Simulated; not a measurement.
# 1T-MnS2 monolayer in a perpendicular field

What dipole does a perpendicular field induce in the 1T-MnS2 monolayer? A positive field points along +c.

Main program and level: unnamed code; plane-wave DFT, PBE-D3(BJ), built-in PAW.

### Step 1. The starting structure

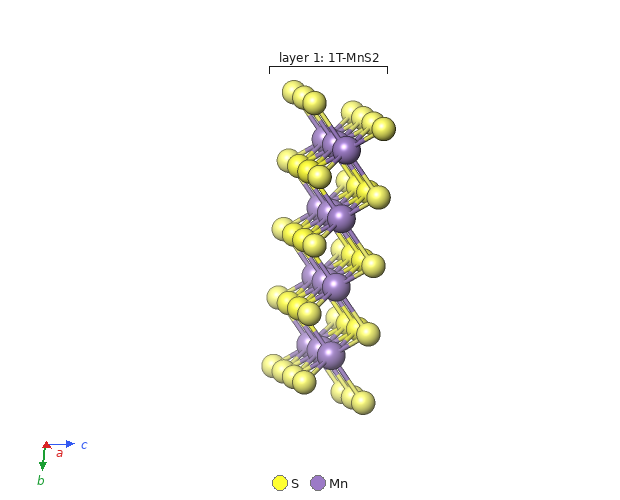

The starting structure, seen from the side, with the c axis across the page (sulfur yellow, manganese light purple). 2×3×1 cells are drawn. Some periodic images of atoms are drawn too.

The cell holds 3 atoms: 2 S and 1 Mn. Cell: a = 3.326 Å, b = 3.326 Å, c = 36.208 Å, α = 90.0°, β = 90.0°, γ = 120.0°. Vacuum lies along c.

### Step 2. Relaxing the slab

The starting cell is a guess, so the in-plane lattice and the atoms are relaxed first, with the slab cut off from its images along the normal.

input.yaml reads:

```yaml
crystal:
  lattice:
    - [3.325853, 0.0, 0.0]
    - [-1.6629265, 2.8802731873, 0.0]
    - [0.0, 0.0, 36.2076361785]
  atoms:
    - { symbol: S, position: [0.6666666667, 0.3333333333, 0.4639905217] }
    - { symbol: Mn, position: [0.0, 0.0, 0.5], spin: 4.0 }
    - { symbol: S, position: [0.3333333333, 0.6666666667, 0.5360094783] }
  periodic: [true, true, false]
magnetization:
  spin_polarized: true
kpoints:
  mp_grid: { grid: [12, 12, 1] }
hamiltonian:
  xc: pbe
  dispersion: d3bj
scf:
  occupations: { method: fermi_dirac, width: 0.05 }
  convergence: { dr2_threshold: 1.0e-09 }
relax:
  f_tol: 0.004
  max_steps: 90
  cell: {}
output:
  write_potential: true
  write_density: true
  volumetric_format: npy
```

Command:

```
dft run input.yaml --threads 2 --pin off --max-ram 3072MiB --backend cpu --events-out ev --progress --plain --runs-dir out
```

Numbers of over 12 decimals in the logs are rounded to 6 here.

Output:

```text
Warning: relax.cell: scf.convergence.dr2_threshold = 1e-9 eV is looser than the 1.88735640431e-10 eV advised for a relaxation that steers and ends on the stress (1e-10 eV for each atom of the cell: 3, times the square of relax.cell.stress_2d_tol = 0.05 N/m over 12.6 Å (the atoms' height at the walk's start and 5 Å past either face), 3.966e-2 GPa, over a crystal's default 0.05). What an SCF threshold leaves in a stress goes as its square root, and in the free energy as the threshold itself, and one threshold admits the most on a small cell: [figures from the program's tests cut] Set scf.convergence.dr2_threshold to 1.88735640431e-10 eV or tighter. [rest of the remark cut]
Engine: dft, aarch64-unknown-linux-gnu
Pseudopotentials: kind: paw
Pseudopotential: S, paw, valence charge 6, recommended cutoff 420 eV (normal), S.paw
Pseudopotential: Mn, paw, valence charge 15, recommended cutoff 420 eV (normal), Mn.paw
Functional definition: PBE
  parameter kappa = 0.804
  parameter beta = 0.066725
  exchange = pbe_x(kappa = kappa, mu = beta*pi^2/3)
  correlation = pbe_c(beta = beta)
Crystal: 3 atoms, lattice volume = 346.846 Å³
Basis set: ecut = 420 eV, 6901 PW (Γ), exchange–correlation on 48×48×486 points (8 copies of the dense FFT grid, shifted against one another)
Bands: 20, of which v1, the nominal top of the filled ones, is band 14 counted from 1 (13 counted from 0)
Symmetry: 12 space group operations
Space group: P-3m1 (ITA 164), of the structure as read, at distance tolerance 7.0e-5 Å
Magnetic group: BNS 164.85 (UNI 1315), of the structure as read, at distance tolerance 7.0e-5 Å
k-points: 19 of 144
Non-local potential: S, projectors of the file, l = 0: 2, l = 1: 2, l = 2: 2
Non-local potential: Mn, projectors of the file, l = 0: 3, l = 1: 2, l = 2: 3, l = 3: 1
PAW form: soft (Blöchl's): semilocal exchange-correlation on the pseudo side does not see the compensation charge
PAW one-centre angular grid: S, 110 points (default); XC on 64 Gauss nodes
PAW one-centre angular grid: Mn, 590 points (default); XC on 64 Gauss nodes
Initial density: superposition of atomic densities (neutral atoms: chi_scale 0, normalization atom)
Starting moments: Σ|m| = 4 μB on 1 of 3 sites
Initial wavefunctions: pseudopotential atomic-orbital guess
Functional: x = pbe(κ = 0.804, μ = 0.219515), c = pbe(β = 0.066725)
SCF iter   1: F=—  HF=-5705.541805 eV  |F-HF|=—  |Δ(HF+E_count)|=         —  Δρ=2.23e-2 (↑2.23e-2 ↓1.05e-2)  dr2=2.16e0  dr2_m=4.48e-1  M=3.000 μB ∫|m|=3.655 μB  β_m=0.30  ethr=3.10e-3  ⟨swp⟩=17.0  Hψ=7463  notcnv=0
Mixer restart at iter 1: flushing history
preconditioner: auto → Resta (q_TF=auto, 1.783 Å⁻¹)  ε∞=1.8  [insulator: Δε(μ)=0.848 eV  Ē_g=9.843 eV  σ=0.050 eV  W_gap=1.00  n_scr=20 (ndim 8)  ℏωp=8.7 eV  f_vac=0.812  D(μ)=0.00/eV (n_scr^D=0)  ε∞_Penn≈1.8  vacuum switching on, ρ_ref=7.0e-3 e/Å³]
spin=Collinear: Resta preconditioning applied to the charge; magnetization (m = ρ↑ − ρ↓) channel mixes plain (no charge-response kernel on spin).
SCF iter   2: F=—  HF=-5704.699650 eV  |F-HF|=—  |Δ(HF+E_count)|=   8.42e-1  Δρ=9.49e-3 (↑6.90e-3 ↓9.49e-3)  dr2=4.45e-1  dr2_m=1.33e-1  M=3.000 μB ∫|m|=3.685 μB  β_m=0.32  ethr=3.10e-3  ⟨swp⟩=4.2  Hψ=2056  notcnv=0  defer=55
SCF iter   3: F=—  HF=-5704.942408 eV  |F-HF|=—  |Δ(HF+E_count)|=   2.43e-1  Δρ=6.55e-3 (↑6.49e-3 ↓6.55e-3)  dr2=9.44e-2  dr2_m=1.07e-1  M=2.999 μB ∫|m|=3.581 μB  β_m=0.55  ethr=1.65e-3  ⟨swp⟩=3.9  Hψ=1590  notcnv=0  defer=54
SCF iter   4: F=—  HF=-5705.237208 eV  |F-HF|=—  |Δ(HF+E_count)|=         —  Δρ=7.28e-3 (↑5.79e-3 ↓7.28e-3)  dr2=1.03e-1  dr2_m=1.29e-1  M=2.963 μB ∫|m|=3.223 μB  β_m=0.55  ethr=3.50e-4  ⟨swp⟩=3.9  Hψ=1880  notcnv=0  defer=41
SCF iter   5: F=—  HF=-5705.300384 eV  |F-HF|=—  |Δ(HF+E_count)|=   6.32e-2  Δρ=3.29e-3 (↑3.29e-3 ↓2.85e-3)  dr2=1.77e-2  dr2_m=2.85e-2  M=2.958 μB ∫|m|=3.164 μB  β_m=0.70  ethr=3.50e-4  ⟨swp⟩=3.9  Hψ=1617  notcnv=0  defer=44
SCF iter   6: F=—  HF=-5705.305783 eV  |F-HF|=—  |Δ(HF+E_count)|=   5.40e-3  Δρ=1.47e-3 (↑1.47e-3 ↓3.50e-4)  dr2=4.03e-3  dr2_m=2.53e-3  M=2.952 μB ∫|m|=3.132 μB  β_m=0.75  ethr=6.57e-5  ⟨swp⟩=3.9  Hψ=1842  notcnv=0  defer=40
SCF iter   7: F=—  HF=-5705.305267 eV  |F-HF|=—  |Δ(HF+E_count)|=   5.16e-4  Δρ=4.65e-4 (↑4.65e-4 ↓4.48e-5)  dr2=6.25e-4  dr2_m=1.90e-4  M=2.950 μB ∫|m|=3.125 μB  β_m=0.80  ethr=1.49e-5  ⟨swp⟩=2.8  Hψ=1261  notcnv=0  defer=40
SCF iter   8: F=—  HF=-5705.305232 eV  |F-HF|=—  |Δ(HF+E_count)|=   3.53e-5  Δρ=2.96e-5 (↑2.96e-5 ↓1.87e-5)  dr2=8.26e-6  dr2_m=5.46e-7  M=2.949 μB ∫|m|=3.123 μB  β_m=0.82  ethr=2.32e-6  ⟨swp⟩=2.9  Hψ=1502  notcnv=0  defer=38
SCF iter   9: F=—  HF=-5705.305235 eV  |F-HF|=—  |Δ(HF+E_count)|=   2.59e-6  Δρ=1.34e-5 (↑1.07e-5 ↓1.34e-5)  dr2=9.40e-7  dr2_m=2.99e-7  M=2.949 μB ∫|m|=3.123 μB  β_m=0.91  ethr=3.06e-8  ⟨swp⟩=3.5  Hψ=1638  notcnv=0  defer=36
SCF iter  10: F=—  HF=-5705.305236 eV  |F-HF|=—  |Δ(HF+E_count)|=   1.03e-6  Δρ=6.69e-6 (↑4.94e-6 ↓6.69e-6)  dr2=4.38e-7  dr2_m=4.59e-9  M=2.949 μB ∫|m|=3.123 μB  β_m=0.88  ethr=3.48e-9  ⟨swp⟩=3.1  Hψ=1448  notcnv=0  defer=36
SCF iter  11: F=—  HF=-5705.305236 eV  |F-HF|=—  |Δ(HF+E_count)|=   2.82e-8  Δρ=7.76e-7 (↑5.09e-7 ↓7.76e-7)  dr2=1.86e-9  dr2_m=1.88e-10  M=2.949 μB ∫|m|=3.123 μB  β_m=0.94  ethr=1.62e-9  ⟨swp⟩=3.0  Hψ=1348  notcnv=0  defer=36
SCF iter  12: F=—  HF=-5705.305236 eV  |F-HF|=—  |Δ(HF+E_count)|=  2.20e-10  Δρ=1.58e-7 (↑1.58e-7 ↓1.19e-7)  dr2=4.19e-10  dr2_m=8.84e-12  M=2.949 μB ∫|m|=3.123 μB  β_m=0.90  ethr=6.88e-12  ⟨swp⟩=3.3  Hψ=1677  notcnv=0  defer=36
SCF iter  13: F=-5705.305236 eV  HF=-5705.305236 eV  |F-HF|=4.55e-11  |Δ(HF+E_count)|=  1.33e-10  Δρ=6.94e-8 (↑6.31e-8 ↓6.94e-8)  dr2=6.29e-11  dr2_m=3.22e-13  M=2.949 μB ∫|m|=3.123 μB  ethr=1.55e-12  ⟨swp⟩=7.3  Hψ=4893  notcnv=0
SCF 1 converged in 13 iterations: F = -5705.305236 eV  dr2 = 6.29e-11
  greatest PAW one-centre occupation: 1.000 electrons in one spin orbital (limit 2), on the Mn atom at site 1 (counted from 0), in its partial waves of l = 1
relax step   1: F+E_penalty+E_count = -5705.30523576 eV  Δ(F+E_penalty+E_count) = +0.000e0 eV  max|allowed force component| = 1.919e-1 eV/Å  Δτ_max = 0.0000 Å  P = -0.169 N/m  Ω = 346.846 Å³  fix = [c, alpha, beta]  reactions: c -0.000 N/m  (13 SCF iters, accepted)
Crystal: 3 atoms, lattice volume = 342.768 Å³
Basis set: ecut = 420 eV, 6805 PW (Γ), exchange–correlation on 48×48×486 points (8 copies of the dense FFT grid, shifted against one another)
Initial density: handed on by an earlier stage of this run
[...]
relax step   5: F+E_penalty+E_count = -5705.31386260 eV  Δ(F+E_penalty+E_count) = -7.826e-5 eV  max|allowed force component| = 9.374e-4 eV/Å  Δτ_max = 0.0013 Å  P = -0.003 N/m  Ω = 338.154 Å³  energy of the carried Pulay correction = +1.850e-4 eV  fix = [c, alpha, beta]  reactions: c -0.000 N/m  (8 SCF iters, accepted)
Initial wavefunctions: pseudopotential atomic-orbital guess (no wavefunctions were taken with the density)
iter 1 solved again at ethr=1.07e-6 eV; its pass at ethr=3.10e-3 eV (dr2=2.88e-4 eV) is discarded
SCF iter   1: F=—  HF=-5705.313653 eV  |F-HF|=—  |Δ(HF+E_count)|=         —  Δρ=7.91e-6 (↑4.60e-6 ↓7.91e-6)  dr2=2.31e-7  dr2_m=4.31e-8  M=2.878 μB ∫|m|=3.046 μB  β_m=0.65  ethr=1.07e-6  ⟨swp⟩=4.5  Hψ=10058  notcnv=0
eigensolver tolerance schedule: the retry pair's looser diagonalisation over-reported the residual by 1246.55 of it (diagonalisation noise at 0.75 of the residual, at the tolerance the schedule requests for it); recorded, not acted on — ethr = c·dr2/N_el stays at c = 1.0e-1
preconditioner: auto → LDOS  [metal: Δε(μ)=0.097 eV  Ē_g=9.127 eV  σ=0.050 eV  W_gap=0.44  n_scr=18 (ndim 8)  ℏωp=8.8 eV  f_vac=0.816  D(μ)=0.89/eV (n_scr^D=6)]
spin=Collinear: LDOS preconditioning applied to the charge; magnetization (m = ρ↑ − ρ↓) channel mixes plain (no charge-response kernel on spin).
SCF iter   2: F=—  HF=-5705.313686 eV  |F-HF|=—  |Δ(HF+E_count)|=   3.34e-5  Δρ=3.83e-6 (↑3.83e-6 ↓2.77e-6)  dr2=6.87e-8  dr2_m=1.50e-8  M=2.878 μB ∫|m|=3.046 μB  β_m=0.63  ethr=8.55e-10  ⟨swp⟩=4.5  Hψ=2109  notcnv=0
SCF iter   3: F=—  HF=-5705.313686 eV  |F-HF|=—  |Δ(HF+E_count)|=   2.31e-8  Δρ=9.77e-7 (↑7.89e-7 ↓9.77e-7)  dr2=1.55e-9  dr2_m=1.85e-9  M=2.877 μB ∫|m|=3.046 μB  β_m=0.70  ethr=2.54e-10  ⟨swp⟩=1.7  Hψ=945  notcnv=0
SCF iter   4: F=—  HF=-5705.313686 eV  |F-HF|=—  |Δ(HF+E_count)|=   5.79e-8  Δρ=6.70e-7 (↑6.70e-7 ↓3.18e-7)  dr2=9.26e-10  dr2_m=6.81e-10  M=2.877 μB ∫|m|=3.046 μB  β_m=0.76  ethr=5.74e-12  ⟨swp⟩=3.3  Hψ=1636  notcnv=0
iter 5 met the thresholds in force, and the SCF goes on: an eigenvalue changes by 1.49 meV, over its tolerance of 0.05 meV (output.eigenvalues, Limitations)
SCF iter   5: F=-5705.313686 eV  HF=-5705.313686 eV  |F-HF|=3.82e-11  |Δ(HF+E_count)|=   1.07e-8  Δρ=1.60e-7 (↑8.19e-8 ↓1.60e-7)  dr2=1.38e-10  dr2_m=3.54e-11  M=2.877 μB ∫|m|=3.046 μB  β_m=0.69  ethr=3.43e-12  ⟨swp⟩=13.3  Hψ=6041  notcnv=0
iter 6 met the thresholds in force, and the SCF goes on: an eigenvalue changes by 2.94 meV, over its tolerance of 0.05 meV (output.eigenvalues, Limitations)
SCF iter   6: F=-5705.313686 eV  HF=-5705.313686 eV  |F-HF|=5.62e-10  |Δ(HF+E_count)|=  4.42e-10  Δρ=8.23e-8 (↑2.07e-8 ↓8.23e-8)  dr2=2.82e-11  dr2_m=3.91e-12  M=2.877 μB ∫|m|=3.046 μB  β_m=1.00  ethr=1.00e-12  ⟨swp⟩=7.7  Hψ=4480  notcnv=0
Mixer restart at iter 6: flushing history
iter 7 met the thresholds in force, and the SCF goes on: an eigenvalue changes by 0.10 meV, over its tolerance of 0.05 meV (output.eigenvalues, Limitations)
SCF iter   7: F=-5705.313686 eV  HF=-5705.313686 eV  |F-HF|=1.76e-10  |Δ(HF+E_count)|=  6.22e-10  Δρ=1.07e-7 (↑4.58e-8 ↓1.07e-7)  dr2=1.76e-10  dr2_m=3.92e-12  M=2.877 μB ∫|m|=3.046 μB  β_m=1.00  ethr=1.00e-12  ⟨swp⟩=7.6  Hψ=4366  notcnv=0  κ⁻¹=1.0e0(r=1)
SCF iter   8: F=-5705.313686 eV  HF=-5705.313686 eV  |F-HF|=6.37e-12  |Δ(HF+E_count)|=  1.91e-11  Δρ=2.40e-8 (↑1.22e-8 ↓2.40e-8)  dr2=1.57e-12  dr2_m=9.06e-13  M=2.877 μB ∫|m|=3.046 μB  ethr=1.00e-12  ⟨swp⟩=6.2  Hψ=3735  notcnv=0
SCF 6 converged in 8 iterations: F = -5705.313686 eV  dr2 = 1.57e-12
relax step   6: F+E_penalty+E_count = -5705.31368616 eV  Δ(F+E_penalty+E_count) = +1.764e-4 eV  max|allowed force component| = 9.625e-4 eV/Å  Δτ_max = 0.0000 Å  P = -0.003 N/m  Ω = 338.154 Å³  fix = [c, alpha, beta]  reactions: c -0.000 N/m  stress off target by 2.89e-3 N/m on what of the cell is left free  SCF on the basis re-selected at this cell (its energy is not comparable with the rows above)  (8 SCF iters)
basis re-selected at this cell: Δ(F+E_penalty+E_count) = +1.764e-4 eV, ΔP = -0.000 N/m vs the last step (what re-selecting the basis moved, of the pressure what is left beyond the Pulay correction that the steps carried, after the strain that the cell walked since its last selection, with what the two solves' SCF thresholds leave and, on support functions, any second-order correction that the steps lacked; it is no m [...]
WARN: The output density's exchange-correlation potential varies sharply where the density is thin. Do not read a vacuum level from v_tot or v_xc, or from such a field of the output density. On a cell that repeats whose density bears no net charge and no dipole along the vacuum's axis use v_es (v_loc + v_h of the components); under efield.dipole_correction with no amplitude use v_es + v_field, which holds any externa [...]
SCF converged after 8 iterations
an eigenvalue changed by more than its tolerance at an iteration that met the thresholds in force, so the SCF went on 3 times, its first undamped step at iteration 6: the last check found none over its tolerance
Magnetization: 2.8775 μB (14.9387 up, 12.0613 down)
Absolute magnetization: 3.0457 μB (∫|ρ↑−ρ↓|, with the PAW one-centre terms)
Spin contamination: 0.0878 ħ² per cell (⟨S²⟩ above its minimum at these occupations)
Per-site moments (μB) at R_I (Å): [(-0.00966329, 0.957796), (2.657483, 0.957796), (-0.00966329, 0.957796)]
Free energy (F): -5705.313686 eV
Harris-Foulkes:  -5705.313686 eV  (|F-HF|=6.37e-12)
Internal energy: -5705.306005 eV  (E = F + TS)
E sigma→0 (E₀):  -5705.309845 eV
Entropy (-TS):   -0.007681 eV (-2.560 meV/atom)
Fermi energy:    -5.684431 eV
--- Per-component energies (eV) ---
  E_band       = -701.996199
  E_kinetic    = 515.879465
  E_local      = -58206.081131  (includes V_loc(G=0)·N_el)
  E_nonlocal   = 298.155984
  E_hartree    = 28657.868668
  E_xc         = -307.516712
  E_vxc        = -319.846091  (∫ρ·V_xc dr)
  E_paw        = -2499.383404  (= ΣΔE_a)
  E_vpaw       = -305.841664  (= ΣTr[D̂ρ^β])
  E_aug_tail   = -0.000006  (compensation charges beyond the density's cutoff)
  E_ewald      = 25836.421994
  E_disp       = -0.650863  (pairwise vdW)
  E_smearing   = -0.007681  (= −TS)
  E_closure    = 0.000000  (closes the sum)
  Σ components = -5705.313686   (vs F -5705.313686, Δ=0.00e0)
--- Forces (eV/Å), atoms counted from 1 ---
  atom   1  S      0.00000000     0.00000000    -0.00096250
  atom   2  Mn     0.00000000     0.00000000     0.00000000
  atom   3  S     -0.00000000    -0.00000000     0.00096250
  max |Σ_I F_I| component: 0.00e0 eV/Å
--- 2D stress c σ (N/m, compression-positive) ---
       -0.002889      -0.000000      -0.000000
       -0.000000      -0.002889      -0.000000
       -0.000000      -0.000000      -0.000000
  P = ½ c Tr σ = -0.0029 N/m
--- Band table (eV; the first three rows and the last of 38) ---
  k-point 0 ↑: bands = [... 10 lower, -8.3214, -7.4161, -7.1638, -5.5598, -5.5598, -3.4674, -3.4674, -0.6220, ... 2 higher]
  k-point 1 ↑: bands = [... 10 lower, -8.3845, -7.4943, -7.0084, -5.8376, -5.6012, -3.8684, -3.5504, -0.4755, ... 2 higher]
  k-point 2 ↑: bands = [... 10 lower, -8.5229, -7.7120, -6.7496, -6.3283, -5.7730, -4.5754, -3.7048, -0.0862, ... 2 higher]
  k-point 18 ↓: bands = [... 10 lower, -8.2566, -8.2566, -4.8882, -4.4211, -4.4211, -3.4894, -3.4894, 1.5371, ... 2 higher]
  the weakly bound empty levels are not read free of the cell's end (no_gap_told)
--- Relaxed structure (5 steps of the walk, 5 accepted, 1 SCFs on fresh bases) ---
  F+E_penalty+E_count = -5705.31368616 eV   max|allowed force component| = 9.625e-4 eV/Å   (the final SCF, on the basis selected at the relaxed cell)
  cell:  # Å, volume = 338.1541 Å³
    - [3.283915, 0, 0]
    - [-1.641958, 2.843954, 0]
    - [0, 0, 36.2076361785]
  atoms:
    - { symbol: S, position: [0.666667, 0.333333, 0.462980] }
    - { symbol: Mn, position: [0, 0, 0.500000] }
    - { symbol: S, position: [0.333333, 0.666667, 0.537020] }
```

Elapsed: 58 s, on 2 threads of Arm Neoverse V1, shared host; peak memory 0.71 GiB; 1.8 min of CPU time.

Relaxation path:

| step | energy less that of the first step (eV) | largest force component (eV/Å) | volume (Å³) |
| --- | --- | --- | --- |
| 1 | 0.0000 | 0.1919 | 346.85 |
| 2 | -0.0070 | 0.0028 | 342.77 |
| 3 | -0.0082 | 0.0385 | 340.11 |
| 4 | -0.0085 | 0.0257 | 338.55 |
| 5 | -0.0086 | 0.0009 | 338.15 |
| 6* | -0.0085 | 0.0010 | 338.15 |

Relaxation steps marked * repeat the geometry before them on a plane-wave basis chosen anew for their cell, so energy and pressure can jump there.

The run keeps the 12 symmetry operations that it works with, so distortions that break them were not tested.

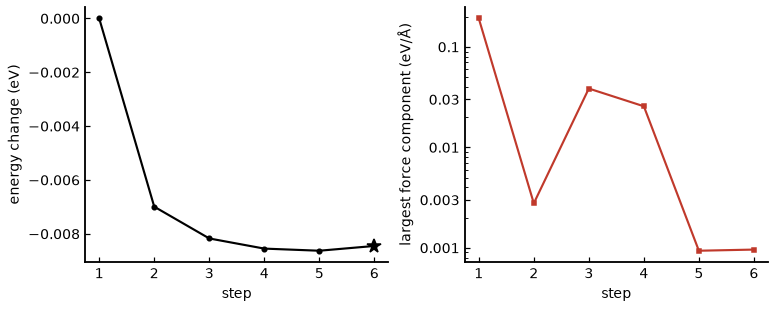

Energy and largest force along the relaxation. Stars mark steps on a basis chosen anew.

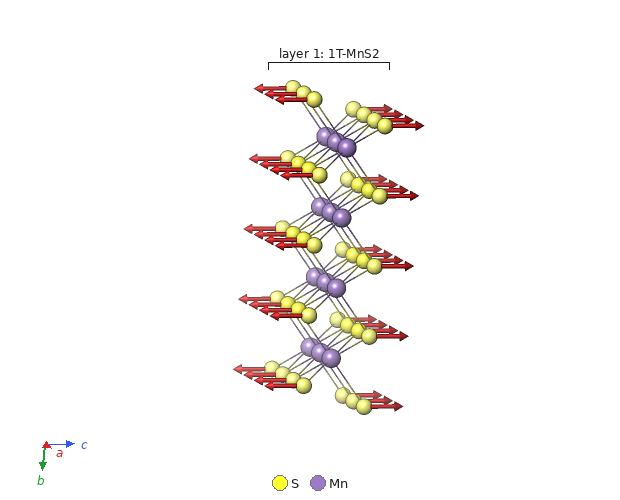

Displacements in the relaxation, exaggerated, measured against the changing cell; the longest in the cell stands for 0.04 Å. 2×3×1 cells are drawn. Some periodic images of atoms are drawn too.

| cell as run | before | after | change |
| --- | --- | --- | --- |
| a (Å) | 3.326 | 3.284 | -1.3 % |
| b (Å) | 3.326 | 3.284 | -1.3 % |

The atoms that moved most (Å, along periodic axes as changes of fractional coordinates times the final cell, across vacuum about the mean position):

| atom | dx | dy | dz | length |
| --- | --- | --- | --- | --- |
| S1 | 0.000 | 0.000 | -0.037 | 0.037 |
| S3 | 0.000 | 0.000 | 0.037 | 0.037 |

Final coordinates:

```xyz
3
Lattice="3.2839 0.0000 0.0000 -1.6420 2.8440 0.0000 0.0000 0.0000 36.2076" Properties=species:S:1:pos:R:3
S     1.6420    0.9480   16.7634
Mn    0.0000    0.0000   18.1038
S     0.0000    1.8960   19.4442
```

Numbers from this step:

```yaml
energy_at_zero_smearing: -5705.3098 eV
total_moment: 2.877 μB
site_moments: -0.009663, 2.657, -0.009663 μB
```

Site moment by atom:

| atom | site moment (μB) |
| --- | --- |
| S1 | -0.01 |
| Mn2 | 2.66 |
| S3 | -0.01 |

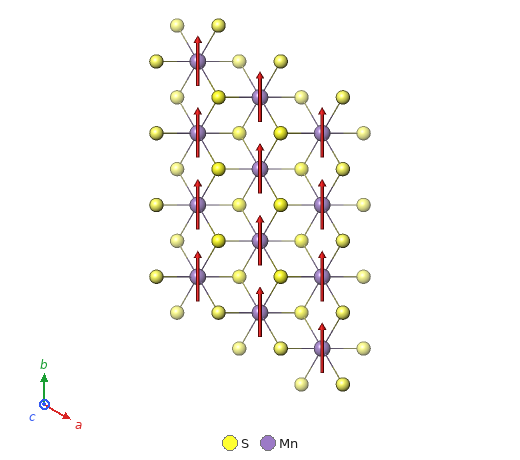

Site moment as arrows, the longest 2.66 μB. Up and down stand for the sign. Arrows give size and sign along the axis of quantisation, drawn up and down the page. 2×3×1 cells are drawn. Some periodic images of atoms are drawn too.

The lattice constant a goes from 3.326 to 3.284 Å.

(Part 1 of 2 ends here.)

[Logs are printed without paths, hosts, clocks, repeated set-up lines and the standing remarks that a program may print on its own settings, such as how far it seeks lower states.]

[Hosts, paths, dates, database ids (printed as entryN), source tags and the programs' standing remarks are cut or masked in the printed files.]

[Maps of the electrostatic potential energy from the program leave out the sawtooth potential of an applied field or a dipole correction, so their vacuum need not be flat; planar profiles and work functions include it.]
